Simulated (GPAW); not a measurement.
## 2H-CrSTe monolayer: dipole along the normal against field, fitted and tested on a withheld row

System: 2H-CrSTe monolayer, 1 Te, 1 Cr and 1 S in the cell. Cell as run: a = 3.270, b = 3.270, c = 17.176 Å, angles 90.0, 90.0, 120.0°, 3 atoms. From the study “2H-CrSTe monolayer in an electric field”.

Method: GPAW, PAW setups; layer in a repeated cell with vacuum, relaxation of atoms and in-plane cell; induced dipole against applied field (GPAW 26.7.0). Settings shared by all rows: cutoff 400 eV. The relaxation of atoms and cell ran in a fully periodic cell without the dipole layer, so the atoms of this polar layer felt a small spurious field. The runs had no spin polarisation, so a magnetic state, which thin layers of d-metal atoms can have, wasn't tested. The layer's cell and atoms come from the relaxation; spin-orbit coupling and temperature are left out.

The table, with one value held back:

```csv
field (V/Å),dipole along the normal (e·Å)
-0.2,-0.1380
-0.1,-0.1093
-0.05,-0.0950
0,-0.0808
0.05,-0.0663
0.1,-0.0520
0.2,-0.0232
0.3,?
```

Q: Choose a law, fit it, and give the withheld dipole along the normal (field = 0.3 V/Å).

**Law.** In a weak field the induced dipole is proportional to the field, so the points should lie on a straight line whose intercept is the permanent dipole. In symbols, p = c0 + c1 F, with dipole along the normal in e·Å.

**Fit.** Least squares on 7 rows: the means are -3.9651e-18 for F and -0.0806571 for the value; the sums about the means are Sxx = 0.105 and Sxy = 0.030125. So c1 = Sxy/Sxx = 0.286905 and c0 = -0.0806571 − c1 × (-3.9651e-18) = -0.080657.

| field (V/Å) | computed | fit | computed − fit |
| --- | --- | --- | --- |
| -0.2 | -0.1380 | -0.13804 | 0.00004 |
| -0.1 | -0.1093 | -0.10935 | 0.00005 |
| -0.05 | -0.0950 | -0.09500 | 0.00000 |
| 0 | -0.0808 | -0.08066 | -0.00014 |
| 0.05 | -0.0663 | -0.06631 | 0.00001 |
| 0.1 | -0.0520 | -0.05197 | -0.00003 |
| 0.2 | -0.0232 | -0.02328 | 0.00008 |

The slope, 0.287 e Å²/V, is the response of the cell; times 14.40 eV Å it is a polarisability volume α of 4.13 Å³. Over the cell's area of 9.258 Å², 4πα/A = 5.61 Å, which in a slab model is d (1 − 1/ε).

**Prediction.** At field = 0.3 V/Å the law predicts 0.00541 e·Å. The computed value is 0.0056 e·Å, 0.00019 above the prediction. The row lies beyond the fitted rows, so this is an extrapolation. The miss is 2.8 times the rms residual of the fit, 0.00007.

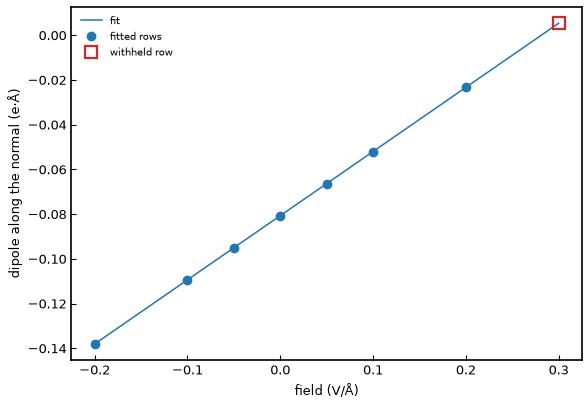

The rows, the fitted law and the withheld row.

Measured cost of this study's runs, whether or not they are used above (GPAW, whole script, PBE, CrTeS, 3 atoms, k-mesh 9×9, cutoff 400 eV): 8 runs, 14 to 43 s each, on 1 thread of Arm Neoverse V1, shared host.

[Logs are printed without paths, hosts, clocks, repeated set-up lines and the standing remarks that a program may print on its own settings, such as how far it seeks lower states.]

[Hosts, paths, dates, database ids (printed as entryN), source tags and the programs' standing remarks are cut or masked in the printed files.]
